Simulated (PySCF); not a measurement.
**SiH$_{2}$F: single-point calculation**

- system: SiH$_{2}$F, multiplicity 2
- method: M06-2X/def2-TZVPP, UKS (PySCF 2.14.0)

The geometry was optimised with PBE0-D4/def2-TZVP.

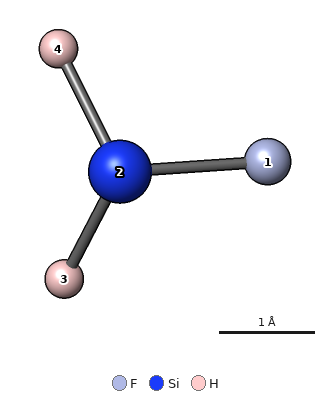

Figure 1. The structure (ball-and-stick view, seen at a tilt; atoms are numbered from 1 in the order of the input). Bond lengths as drawn: F–Si 1.60 Å and H–Si 1.49 Å.

**Results in brief**

| quantity | value |
| --- | --- |
| outcome | converged |
| total energy | −390.531186 hartree |
| basis functions | 101 |
| ⟨S²⟩ | 0.752 |
| dipole moment | 1.36 D |
| hardware | 1 thread of Arm Neoverse V1, 24 GiB of memory available, shared host |
| wall time | 45 s |
| peak memory | 0.56 GiB |

**The input (run.py)**
```python
from pyscf import gto, dft

mol = gto.Mole()
mol.atom = [
    ('F', (-1.273310, 0.157783, 0.854746)),
    ('Si', (0.047237, -0.018642, -0.037964)),
    ('H', (-0.378655, -0.198285, -1.454205)),
    ('H', (0.783091, -1.212837, 0.463909)),
]
mol.charge = 0
mol.spin = 1
mol.basis = 'def2-tzvpp'
mol.max_memory = 1860
mol.verbose = 3
mol.build()

mf = dft.UKS(mol)
mf.xc = 'm06-2x'
mf.grids.level = 5
mf.conv_tol = 1e-10
mf.kernel()
if not mf.converged:
    mf = mf.newton().run(mf.mo_coeff, mf.mo_occ)

e_final = mf.e_tot
print('E(%s) = %.9f' % ('M06-2X', e_final))
```

Launched with:
```bash
OMP_NUM_THREADS=1 python run.py
```

**Output**
```
WARN: HOMO -0.159617827691442 >= LUMO -0.159617827691442

converged SCF energy = -390.531185985802  <S^2> = 0.75203489  2S+1 = 2.0020339
E(M06-2X) = -390.531185986
```
